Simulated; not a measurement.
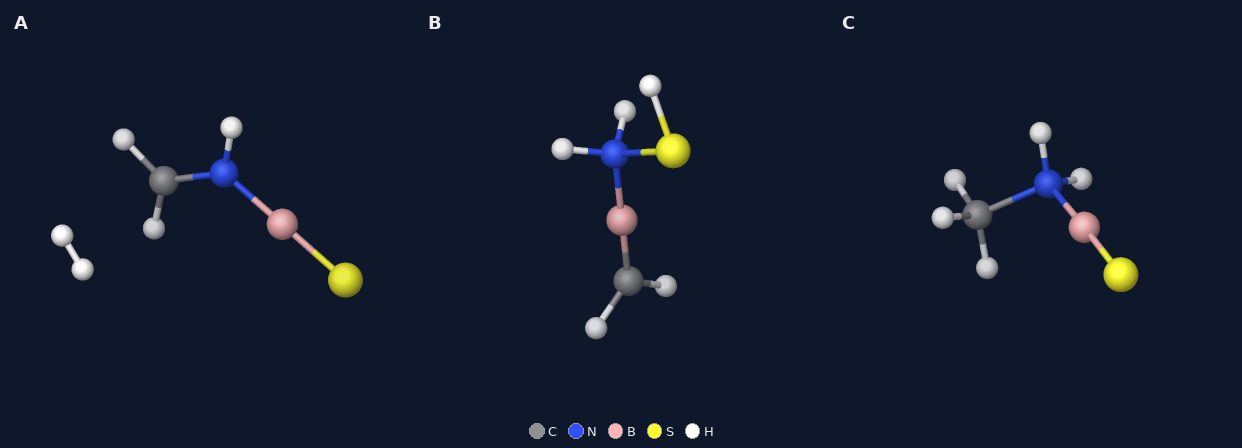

3 stationary structures of one formula. State: charge +1, singlet. Geometries: PBE0-D4/def2-TZVP. Electronic energies: RHF-CCSD(T) (frozen core)/def2-TZVPP, without zero-point energy. No frequency run is at hand to confirm each as a minimum. Each is one conformer, not always the lowest.

### Which structure is the most stable?

C is lowest; A lies 148.4 kJ/mol above it, B lies 311.8 kJ/mol above it.

Run times: 3 timed runs behind this (CCSD(T)/def2-TZVPP; inputs of 9 atoms) took 61 to 68 s of wall time each, on 2 threads of Arm Neoverse V1. The hosts were shared, and the program was a development build.
